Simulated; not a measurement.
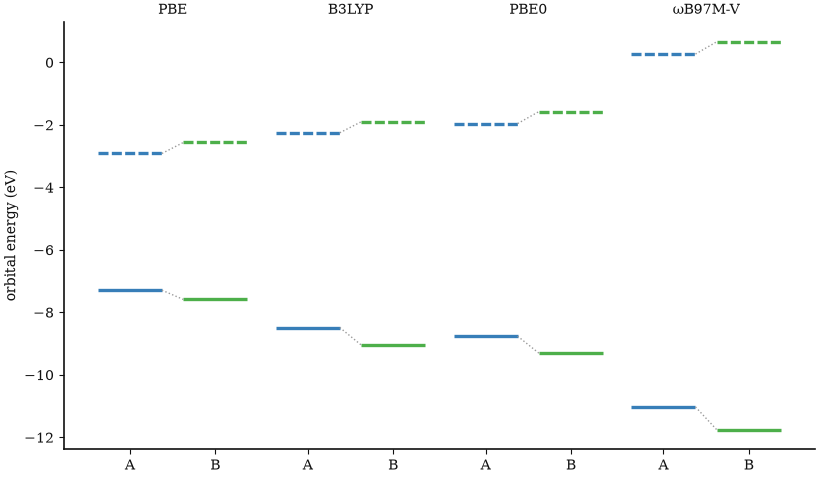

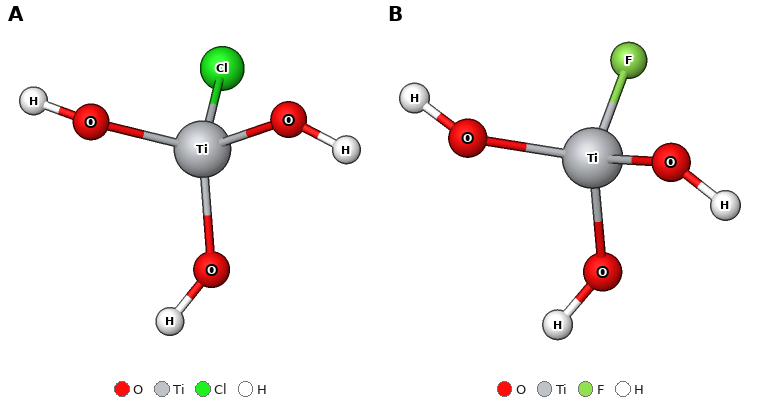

One change: A, TiH₃O₃Cl (SMILES [OH][Ti]([OH])([OH])[Cl]), becomes B, TiH₃O₃F (SMILES [OH][Ti]([OH])([OH])[F]). Cl on Ti is replaced by F. HOMO (solid) and LUMO (dashed) computed in def2-TZVPP at PBE0-D4/def2-TZVP geometries, both minima by their frequencies, gas phase. Empty levels above zero depend strongly on the basis.

> What does the change do to HOMO and LUMO?

PBE: the HOMO falls by 0.30 eV, the LUMO rises by 0.35 eV, and the separation goes from 4.38 to 5.02 eV. B3LYP: the HOMO falls by 0.56 eV, the LUMO rises by 0.35 eV, and the separation goes from 6.24 to 7.14 eV. PBE0: the HOMO falls by 0.55 eV, the LUMO rises by 0.39 eV, and the separation goes from 6.81 to 7.74 eV. ωB97M-V: the HOMO falls by 0.73 eV, the LUMO rises by 0.39 eV, and the separation goes from 11.30 to 12.42 eV.

> Do the functionals agree on the effect?

They agree on the direction for both levels; the HOMO shift lies between −0.73 and −0.30 eV and the LUMO shift between 0.35 and 0.39 eV, while the separations themselves differ by up to 7.4 eV between functionals.
